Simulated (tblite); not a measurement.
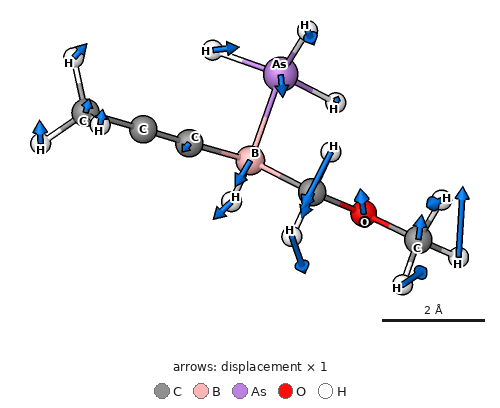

A relaxation of C5H12AsBO. The starting structure is drawn; blue arrows show the displacements, at their true length. The two geometries are superimposed by the best rigid fit.

A ball-and-stick model, seen from a free direction.

Computed with GFN2-xTB geometry optimisation, gas phase in tblite. 

### What happened in the run?

Over 157 geometry steps the energy falls by 39.5 kcal/mol. The largest move after the best rigid fit is that of an H atom, 1.44 Å. Largest moves by element: H 1.44 Å, B 0.63 Å, O 0.59 Å, C 0.57 Å, As 0.48 Å. Some distances before and after: As–O 3.316 → 2.607 Å, As–B 2.035 → 2.242 Å, As–H 1.559 → 1.480 Å, As–H 1.565 → 1.501 Å. Bond angles that change, for instance: B–As–H 101.6° → 131.1°, H–As–H 116.5° → 92.0°, H–As–H 116.1° → 93.3°. Among other motions, groups turn about B–C by about 50°.

Cost: the GFN2-xTB geometry optimisation behind this (20 atoms in its input) took 1.3 s on one thread of Arm Neoverse V1, with a peak memory of 0.18 GiB. The host was shared with other jobs.
